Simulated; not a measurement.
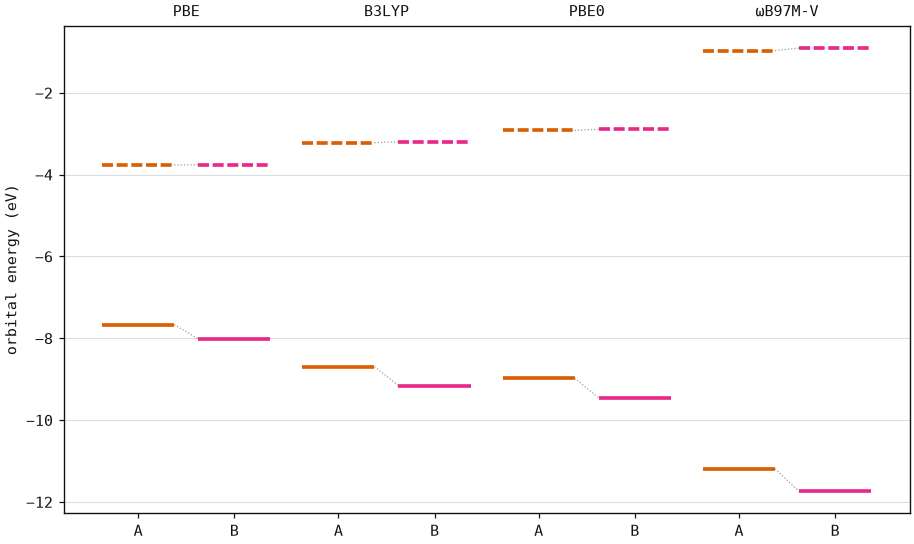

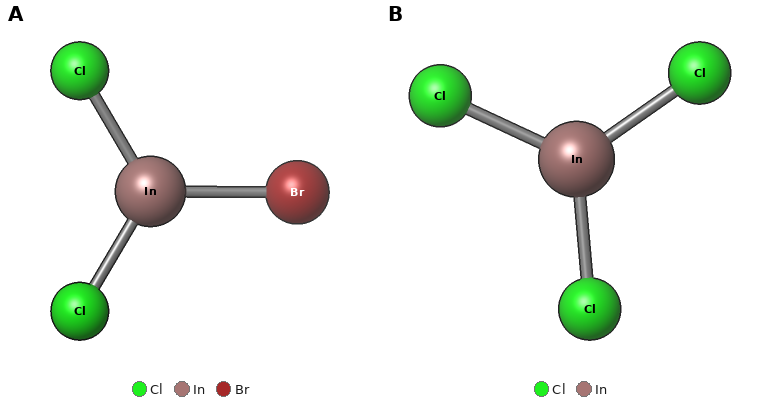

One change: A, InBrCl₂ (SMILES [Cl][In]([Cl])[Br]), becomes B, InCl₃ (SMILES [Cl][In]([Cl])[Cl]). Br on In is replaced by Cl. HOMO (solid) and LUMO (dashed) computed in def2-TZVPP at PBE0-D4/def2-TZVP geometries, both minima by their frequencies, gas phase.

Q: What does the change do to HOMO and LUMO?

A: PBE: the HOMO falls by 0.35 eV, the LUMO hardly moves, and the separation goes from 3.90 to 4.26 eV. B3LYP: the HOMO falls by 0.46 eV, the LUMO rises by 0.02 eV, and the separation goes from 5.47 to 5.96 eV. PBE0: the HOMO falls by 0.48 eV, the LUMO rises by 0.03 eV, and the separation goes from 6.06 to 6.57 eV. ωB97M-V: the HOMO falls by 0.55 eV, the LUMO rises by 0.06 eV, and the separation goes from 10.22 to 10.83 eV.

Q: Do the functionals agree on the effect?

A: They agree on the direction for both levels; the HOMO shift lies between −0.55 and −0.35 eV and the LUMO shift between 0.01 and 0.06 eV, while the separations themselves differ by up to 6.6 eV between functionals.

Note: core potentials past krypton; spin-orbit coupling is left out, and with In it can shift these values.
